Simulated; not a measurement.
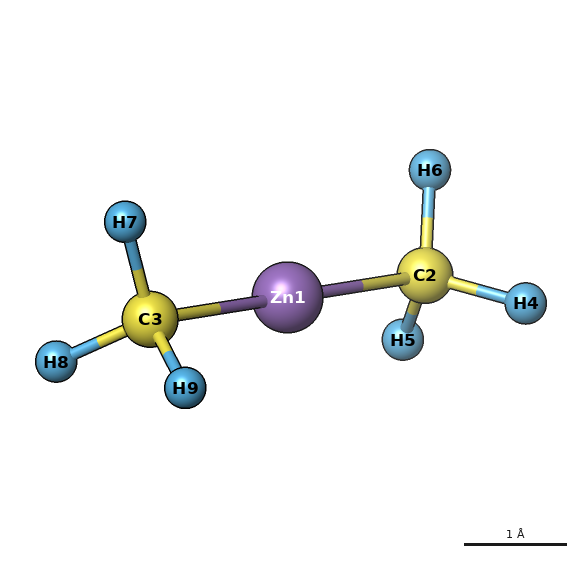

The atoms are numbered. The computed structure is the end point of a PBE0-D4/def2-TZVP optimisation.

Question: Describe the coordination of atom 2.

Answer: C2 has 4 neighbours (Zn1 at 1.94, H4 at 1.09, H5 at 1.09, H6 at 1.09 Å); the arrangement is tetrahedral.

Question: How are the neighbours of atom 1 arranged?

Answer: Zn1 has 2 neighbours (C2 at 1.94, C3 at 1.94 Å); the arrangement is linear.

Cost: the PBE0-D4/def2-TZVP relaxation behind this (9 atoms in its input) took 3.2 s of wall time on 8 threads of Arm Neoverse V2. The host was shared, so the time is rough. The program was a development build.
